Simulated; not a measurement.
**H6O2Si2···SiH4: density, localisation and related maps**

The calculation's input:

```
crystal:
  periodic: [false, false, false]
  atoms:
    - { symbol: Si, position_ang: [-0.639094, 0.877876, -0.888458] }
    - { symbol: Si, position_ang: [0.008147, -2.583114, -0.662064] }
    - { symbol: H, position_ang: [-1.411316, -0.290957, -1.380235] }
    - { symbol: H, position_ang: [-1.415336, 2.160788, -1.024092] }
    - { symbol: O, position_ang: [0.756451, 0.928258, -1.813361] }
    - { symbol: H, position_ang: [0.095817, -1.553679, 0.355331] }
    - { symbol: O, position_ang: [-0.340851, 0.63679, 0.792397] }
    - { symbol: Si, position_ang: [0.283504, 1.530571, 2.05641] }
    - { symbol: H, position_ang: [0.706828, -3.830247, -0.19425] }
    - { symbol: H, position_ang: [0.665678, -2.125839, -1.927864] }
    - { symbol: H, position_ang: [-1.428488, -2.907868, -0.95563] }
    - { symbol: H, position_ang: [1.263954, 1.759186, -1.723463] }
    - { symbol: H, position_ang: [-0.690096, 2.575238, 2.523192] }
    - { symbol: H, position_ang: [0.58873, 0.594411, 3.182841] }
    - { symbol: H, position_ang: [1.55617, 2.228587, 1.659347] }
basis:
  gaussian: { orbitals: "6-31G*" }
hamiltonian:
  xc: pbe
relax:
  f_tol: 0.03
  max_steps: 50
output:
  orbitals: {}
```

Command:

```sh
dft run input.yaml --threads 2 --pin off --max-ram 3072MiB --backend cpu --events-out ev --progress --plain --runs-dir out
```

The fields are those of the relaxed geometry.

These are results of RKS PBE/6-31G* in the program, not measurements.

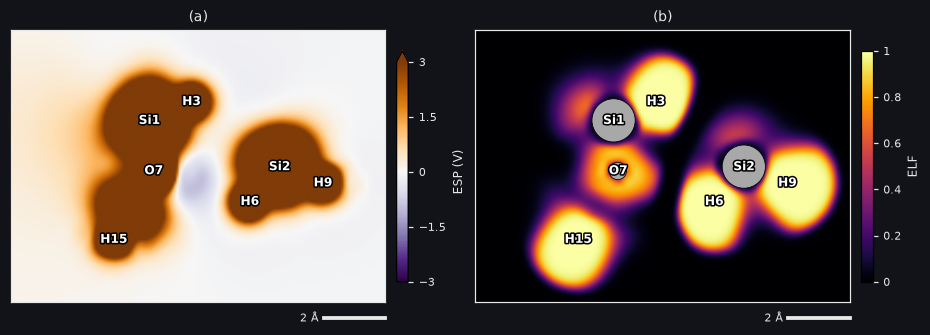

Figure 1. (a) molecular electrostatic potential; (b) ELF on the plane of atoms H6, Si2 and H9. Grey discs cover the atomic cores in the ELF map.

Question: What do the fields say about this system?

Answer: The plane passes through Si, H and O nuclei. Si1···Si2 (4.48 Å): the ELF dips to about 0 between them; a non-bonded, intermolecular contact. Si–O (1.66 Å): the ELF peaks at about 0.85 between the atoms (a polar covalent bond). Si–H (1.49 Å): the ELF climbs to about 1 towards the hydrogen, as it does in any bond to H. The ELF also peaks beside O7, away from the bonds: lone-pair regions. Outside the dense part of the complex the potential is most negative (−1.0 V) near O7.

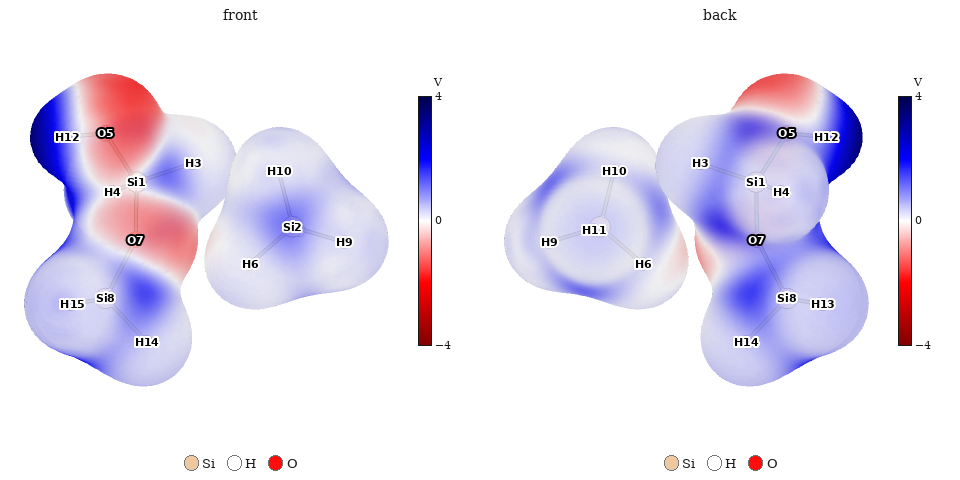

Figure 2. The electrostatic potential painted on the density surface at 0.004 e/bohr³, seen from the front and from behind; red is negative and blue positive.

Question: Which sites attract a positive test charge, and which a negative one?

Answer: A positive charge is drawn to the negative regions and a negative charge to the positive ones. The most negative region (about −1.6 V, or −37 kcal/mol for a unit charge) lies over O5, the most positive (about +3.4 V, or +78 kcal/mol for a unit charge) over H12. O5 is a likely acceptor of a hydrogen bond.

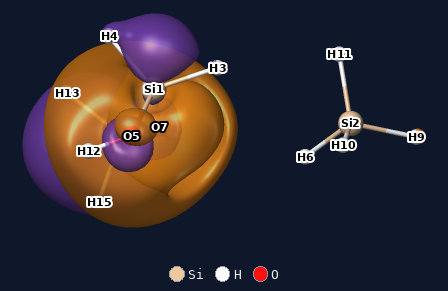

Figure 3. The LUMO at ±0.08 Å⁻³ᐟ² (orange and purple are the two phases), seen from one side.

Question: Describe this orbital and give its energy.

Answer: By Hirshfeld shares it lies mainly on Si8 (about 45 %), Si1 (about 15 %) and O7 (about 10 %). Its energy is −0.60 eV.

Time and hardware: the PBE/6-31G* relaxation behind this (15 atoms in its input) took 46 s (wall time) on 2 threads of AMD EPYC 9R14 (Zen 4), with a peak memory of 0.18 GiB. The host was shared with other jobs. The program was a development build.
